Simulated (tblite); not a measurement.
C$_{3}$H$_{8}$BClN$_{2}$: geometry relaxation (part 1 of 2)

System: C$_{3}$H$_{8}$BClN$_{2}$, SMILES C=CN(C)B(N)Cl.
Method: GFN2-xTB geometry optimisation, gas phase (tblite 0.8.0).

It belongs to a series of runs on one base structure; here: constitutional isomer.

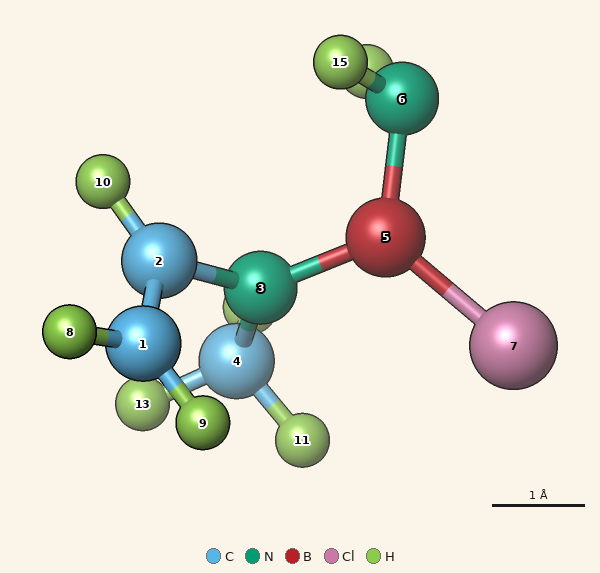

Fig. 1: The input geometry (ball-and-stick view, seen at a tilt; atoms are numbered from 1 in the order of the input).

### Input
```
{"job": {"kind": "relax", "xc": "GFN2-xTB", "basis": "xTB"}, "charge": 0, "multiplicity": 1}
C     -2.163000     0.020600     0.005900
C     -1.048100     0.159700    -0.704900
N      0.161200    -0.230300     0.003300
C      0.575300    -1.586200    -0.074600
B      0.922900     0.803100     0.780800
N      1.598300     1.918600    -0.010500
Cl     1.239300     0.486700     2.557700
H     -3.135100     0.293700    -0.430600
H     -2.126500    -0.351900     1.022800
H     -1.038000     0.521100    -1.706500
H      0.662000    -1.944400     0.988200
H      1.536700    -1.661800    -0.604700
H     -0.181600    -2.267400    -0.556800
H      2.170400     1.437000    -0.769900
H      0.821800     2.409400    -0.522300
```

The first line tells a small driver script what to run in tblite; the rest is the geometry in Å.

Run on 1 CPU thread, shared host.

Command:
```bash
OMP_NUM_THREADS=1 python <driver script> task.json out
```

### Output
```
step      E/eV     max force
  0    -601.79604    2.574
  1    -602.07984    1.476
  2    -602.20401    1.115
  3    -602.29001    1.067
  4    -602.32992    0.648
  5    -602.35201    0.494
  6    -602.37359    0.461
  7    -602.39563    0.430
  8    -602.41478    0.371
  9    -602.43603    0.385
 10    -602.46379    0.533
 11    -602.50666    0.796
 12    -602.55956    0.753
 13    -602.60224    0.581
 14    -602.64131    0.570
 15    -602.68832    0.806
 16    -602.76206    1.091
 17    -602.81194    1.396
 18    -602.95223    1.190
 19    -603.08331    0.998
 20    -603.25381    1.273
 21    -603.37177    0.920
 22    -603.41274    2.183
 23    -603.50458    0.851
 24    -603.55531    0.548
 25    -603.64226    0.765
 26    -603.66926    0.419
 27    -603.69354    0.391
 28    -603.70388    0.370
 29    -603.71447    0.242
 30    -603.72856    0.263
 31    -603.74314    0.185
 32    -603.74736    0.164
 33    -603.75196    0.137
 34    -603.75664    0.151
 35    -603.76119    0.158
 36    -603.76450    0.165
 37    -603.76787    0.187
 38    -603.77260    0.220
 39    -603.77936    0.247
 40    -603.78700    0.234
 41    -603.79408    0.191
 42    -603.79939    0.144
 43    -603.80371    0.161
 44    -603.80894    0.162
 45    -603.81432    0.186
 46    -603.81932    0.182
 47    -603.82385    0.171
 48    -603.82832    0.160
 49    -603.83239    0.188
 50    -603.83775    0.146
 51    -603.84269    0.158
 52    -603.84840    0.164
 53    -603.85286    0.225
 54    -603.85661    0.274
 55    -603.86013    0.221
 56    -603.86585    0.235
 57    -603.87703    0.266
 58    -603.89111    0.361
 59    -603.90165    0.290
 60    -603.91054    0.342
 61    -603.91590    0.398
 62    -603.91949    0.329
 63    -603.92447    0.187
 64    -603.92791    0.218
 65    -603.93159    0.204
 66    -603.93580    0.195
 67    -603.94030    0.134
 68    -603.94260    0.134
 69    -603.94456    0.180
 70    -603.94613    0.114
 71    -603.94769    0.094
 72    -603.94909    0.100
 73    -603.95006    0.091
 74    -603.95138    0.081
 75    -603.95251    0.089
 76    -603.95379    0.122
 77    -603.95544    0.152
 78    -603.95786    0.197
 79    -603.96110    0.100
 80    -603.96263    0.123
 81    -603.96408    0.110
 82    -603.96537    0.151
 83    -603.96658    0.085
 84    -603.96809    0.127
 85    -603.97100    0.158
 86    -603.97367    0.161
 87    -603.97606    0.168
 88    -603.97729    0.194
 89    -603.98045    0.130
 90    -603.98324    0.135
 91    -603.98639    0.168
 92    -603.98930    0.144
 93    -603.99175    0.117
 94    -603.99380    0.091
 95    -603.99494    0.136
 96    -603.99610    0.112
 97    -603.99732    0.086
 98    -603.99825    0.062
 99    -603.99885    0.067
100    -603.99926    0.041
101    -603.99947    0.031
102    -603.99959    0.021
103    -603.99966    0.019
104    -603.99971    0.017
105    -603.99975    0.018
106    -603.99980    0.018
107    -603.99983    0.015
108    -603.99986    0.010
109    -603.99988    0.010
110    -603.99990    0.012
111    -603.99991    0.012
112    -603.99993    0.009
```

### Trajectory as extended XYZ (Å, eV, eV/Å), 15 of the 113 frames kept, from step=0 to step=112
```
15
Properties=species:S:1:pos:R:3:forces:R:3 step=0 energy=-601.79604
C    -2.1630    0.0206    0.0059   -0.4240   0.3850  -0.7750
C    -1.0481    0.1597   -0.7049    0.2180  -0.6900   1.9460
N     0.1612   -0.2303    0.0033    0.0770   2.5720  -0.0720
C     0.5753   -1.5862   -0.0746   -0.4610  -1.5400   1.0620
B     0.9229    0.8031    0.7808    0.1990  -1.0340  -0.7500
N     1.5983    1.9186   -0.0105   -1.2330  -1.0870  -0.6320
Cl    1.2393    0.4867    2.5577   -0.1250   0.3270  -1.6680
H    -3.1351    0.2937   -0.4306    0.5320  -0.2670   0.4000
H    -2.1265   -0.3519    1.0228   -0.1180   0.1370  -0.3080
H    -1.0380    0.5211   -1.7065    0.2940   0.1300  -0.5170
H     0.6620   -1.9444    0.9882    0.3690  -0.0990  -0.8560
H     1.5367   -1.6618   -0.6047   -0.2030  -0.2290   0.1780
H    -0.1816   -2.2674   -0.5568    0.6130   0.8880   0.2580
H     2.1704    1.4370   -0.7699   -0.8990   0.8740   1.1990
H     0.8218    2.4094   -0.5223    1.1620  -0.3670   0.5350
15
Properties=species:S:1:pos:R:3:forces:R:3 step=8 energy=-602.41478
C    -2.1781    0.0337   -0.0030   -0.0810  -0.0540  -0.0330
C    -1.0384    0.1443   -0.6608    0.0930  -0.1840  -0.0420
N     0.1762   -0.2296   -0.0290    0.1180   0.1750   0.0810
C     0.5580   -1.6305   -0.0130   -0.0790   0.0680  -0.0210
B     0.9353    0.7371    0.6805    0.1580   0.2910   0.0560
N     1.5210    1.9112    0.0202   -0.2920  -0.2010  -0.1080
Cl    1.2898    0.4967    2.3465    0.2430  -0.1740   0.0730
H    -3.1325    0.2741   -0.4392    0.0570   0.0390  -0.0300
H    -2.1820   -0.3326    1.0142   -0.0320   0.0390  -0.1310
H    -0.9650    0.5111   -1.6819   -0.0730   0.0050   0.0260
H     0.7104   -2.0016    1.0048   -0.1610  -0.0240  -0.1050
H     1.5085   -1.7163   -0.5560   -0.1000  -0.2120   0.0420
H    -0.2111   -2.1876   -0.5407    0.0250  -0.2410   0.1450
H     2.1527    1.5223   -0.6784    0.0320   0.3640   0.0260
H     0.8508    2.4756   -0.4863    0.0920   0.1090   0.0210
15
Properties=species:S:1:pos:R:3:forces:R:3 step=16 energy=-602.76206
C    -2.1763   -0.0105   -0.0906   -0.2790   0.2630   0.1390
C    -0.9902    0.1056   -0.6526   -0.0280  -0.5430  -0.1980
N     0.2050   -0.3085   -0.0141    0.1770   0.7550   0.1210
C     0.4636   -1.7318    0.0944   -0.2370  -0.2780   0.1910
B     1.0305    0.7016    0.5485    0.1780   0.8030  -0.7170
N     1.3273    2.0293   -0.0341   -0.2720  -0.5240   0.2490
Cl    1.8522    0.2857    2.0284    0.3440  -0.0220  -0.1660
H    -3.0705    0.2962   -0.6055    0.0160  -0.0270  -0.0540
H    -2.3126   -0.3256    0.9276    0.0910  -0.1800   0.0470
H    -0.9172    0.4530   -1.6706    0.2110   0.1840  -0.2260
H     0.5626   -2.0878    1.1209    0.1230   0.2430   0.1120
H     1.3517   -2.0235   -0.4650    0.3020   0.2450   0.0660
H    -0.3403   -2.2970   -0.3506   -0.5390  -0.0050  -0.1460
H     2.2355    2.1316   -0.4486    0.3470  -0.1260   0.3710
H     0.7742    2.7894   -0.4101   -0.4350  -0.7860   0.2140
15
Properties=species:S:1:pos:R:3:forces:R:3 step=24 energy=-603.55531
C    -2.1687    0.0092   -0.1768   -0.0960  -0.2670  -0.1110
C    -0.9601    0.0694   -0.7017    0.1210   0.5140   0.1460
N     0.2146   -0.2764   -0.0047    0.1240   0.1820  -0.0380
C     0.3179   -1.7000    0.2275    0.2540  -0.4090   0.1050
B     1.2492    0.6349    0.3195   -0.2450   0.3680   0.1300
N     1.2919    2.0057   -0.0334   -0.1670  -0.3210  -0.0150
Cl    2.5282    0.1406    1.4096    0.1390  -0.3280  -0.1760
H    -3.0269    0.2887   -0.7594   -0.0890  -0.0560   0.0480
H    -2.3315   -0.3978    0.8041   -0.0670   0.1190   0.1120
H    -0.8197    0.4294   -1.7056    0.1040   0.2860  -0.2900
H     0.4547   -1.9664    1.2686   -0.1170   0.1370   0.3890
H     1.1882   -2.0798   -0.2908    0.3710  -0.2120  -0.2540
H    -0.5485   -2.2262   -0.1649   -0.1350   0.1240   0.0510
H     2.1328    2.5544    0.0978   -0.4660  -0.1110   0.0790
H     0.4735    2.5223   -0.3118    0.2690  -0.0250  -0.1760
15
Properties=species:S:1:pos:R:3:forces:R:3 step=32 energy=-603.74736
C    -2.1436    0.0016   -0.2254   -0.0200  -0.1550  -0.0150
C    -0.9143    0.1276   -0.7007   -0.0740   0.1140   0.0180
N     0.2486   -0.2806   -0.0175   -0.0330   0.0000  -0.1610
C     0.3078   -1.7013    0.2979   -0.0060   0.0370  -0.0290
B     1.3001    0.6125    0.2783   -0.0730  -0.0480  -0.0390
N     1.2263    1.9864    0.0195   -0.0790   0.0340   0.0270
Cl    2.7523   -0.0128    1.0298   -0.0260   0.0210   0.0010
H    -3.0104    0.2489   -0.8139    0.0820   0.0910   0.0130
H    -2.3343   -0.3967    0.7566    0.0270  -0.0590   0.0000
H    -0.7524    0.5525   -1.6864    0.0700   0.1060   0.0310
H     0.4204   -1.8652    1.3710   -0.0190  -0.0280  -0.0280
H     1.1525   -2.1619   -0.2196    0.0690  -0.0040   0.0830
H    -0.6042   -2.1726   -0.0624   -0.0250  -0.0590   0.1260
H     1.9284    2.6339    0.3247    0.0990   0.0120  -0.0350
H     0.4183    2.4356   -0.3738    0.0080  -0.0620   0.0080
15
Properties=species:S:1:pos:R:3:forces:R:3 step=40 energy=-603.78700
C    -2.1360   -0.0344   -0.2519   -0.0230   0.0240   0.0480
C    -0.9089    0.1545   -0.7181   -0.1020   0.1170   0.0860
N     0.2603   -0.3029   -0.0901   -0.0860   0.0460  -0.0480
C     0.3012   -1.7016    0.3131    0.0440   0.0420   0.0340
B     1.3024    0.5924    0.2488   -0.1410   0.0390  -0.1040
N     1.1941    1.9742    0.0507    0.1790   0.0020   0.0010
Cl    2.7493   -0.0264    0.9956    0.0700  -0.0240   0.0420
H    -3.0015    0.3150   -0.7936    0.1260  -0.0660   0.0900
H    -2.3096   -0.5145    0.7010   -0.0210  -0.0710  -0.2220
H    -0.7509    0.7213   -1.6344    0.0460  -0.0740   0.1060
H     0.4046   -1.7989    1.3945    0.0240   0.0050   0.0620
H     1.1724   -2.1657   -0.1566   -0.0910  -0.1310   0.0490
H    -0.6091   -2.2169    0.0080    0.0830   0.0870  -0.1010
H     1.9278    2.6162    0.3058   -0.1520  -0.0670  -0.0980
H     0.3993    2.3957   -0.3946    0.0450   0.0700   0.0550
15
Properties=species:S:1:pos:R:3:forces:R:3 step=48 energy=-603.82832
C    -2.1413   -0.0714   -0.2727    0.0950  -0.0370  -0.1050
C    -0.9063    0.1896   -0.6840   -0.0120  -0.0490   0.0270
N     0.2781   -0.3098   -0.1272   -0.0490  -0.0010  -0.0050
C     0.2899   -1.6851    0.3458   -0.0270  -0.0390   0.0520
B     1.3301    0.5886    0.1925   -0.1190  -0.0440  -0.0260
N     1.2081    1.9704    0.0151    0.1130   0.0070  -0.0040
Cl    2.7859   -0.0354    0.9263    0.0260   0.0110  -0.0300
H    -2.9971    0.3694   -0.7574    0.1160  -0.1010  -0.0040
H    -2.3384   -0.7318    0.5534   -0.0310   0.0230   0.0180
H    -0.7280    0.8512   -1.5249   -0.0800   0.1010   0.0860
H     0.3727   -1.7200    1.4326   -0.0980  -0.0550   0.0830
H     1.1439   -2.2308   -0.0601    0.0630   0.1250  -0.0780
H    -0.6175   -2.1928    0.0270   -0.0280   0.0360   0.0190
H     1.9351    2.6162    0.2708   -0.0550  -0.0150  -0.0700
H     0.3804    2.3997   -0.3589    0.0860   0.0400   0.0390
15
Properties=species:S:1:pos:R:3:forces:R:3 step=56 energy=-603.86585
C    -2.1442   -0.1636   -0.3103    0.0710   0.1150  -0.1920
C    -0.9099    0.2076   -0.6275   -0.0660   0.0430   0.2190
N     0.2771   -0.2958   -0.1088   -0.0450   0.0660   0.0610
C     0.2544   -1.6558    0.3942    0.0280  -0.0920  -0.0160
B     1.3637    0.5865    0.1424   -0.0910  -0.0390   0.0380
N     1.2650    1.9666   -0.0618    0.0670  -0.0150   0.1090
Cl    2.8439   -0.0395    0.8222    0.0200  -0.0480  -0.0480
H    -2.9674    0.3392   -0.7791   -0.1450  -0.0870  -0.0340
H    -2.3759   -0.9390    0.3916   -0.0350  -0.0520   0.0720
H    -0.7569    1.0139   -1.3276   -0.0200   0.0790  -0.0900
H     0.2716   -1.6891    1.4866   -0.0320   0.0250  -0.0190
H     1.1240   -2.1906    0.0207    0.1530  -0.0640   0.0250
H    -0.6395   -2.1580    0.0315    0.0270  -0.0240   0.0030
H     1.9865    2.6092    0.2068    0.1070   0.0110  -0.0590
H     0.4032    2.4163   -0.3028   -0.0410   0.0820  -0.0680
```

The GFN2-xTB geometry optimisation behind this (15 atoms in its input) needed 1.2 s of wall time on one thread of Arm Neoverse N1, with a peak memory of 0.18 GiB. The machine was shared with other jobs, which can slow a run.
